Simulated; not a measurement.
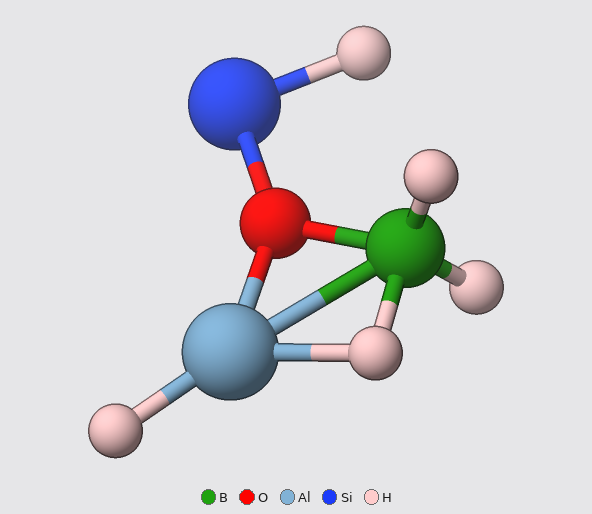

The species has charge +1 and is a spin singlet. The geometry was computed by an optimisation with PBE0-D4/def2-TZVP. No frequency run is at hand to confirm it as a minimum. Properties computed with RKS PBE0-D4/def2-TZVPP.

Predict the main results.

The species is AlBH5OSi(+).
- HOMO energy (Kohn–Sham orbital): −11.75 eV
- LUMO energy (Kohn–Sham orbital): −7.32 eV
- HOMO–LUMO gap: 4.43 eV
- dispersion correction: −14.6 kJ/mol

Run time: the PBE0-D4/def2-TZVPP run behind this (9 atoms in its input) took 2.4 s of wall time on 2 threads of Intel Xeon 6975P-C. The host was shared with other jobs. The program was a development build.
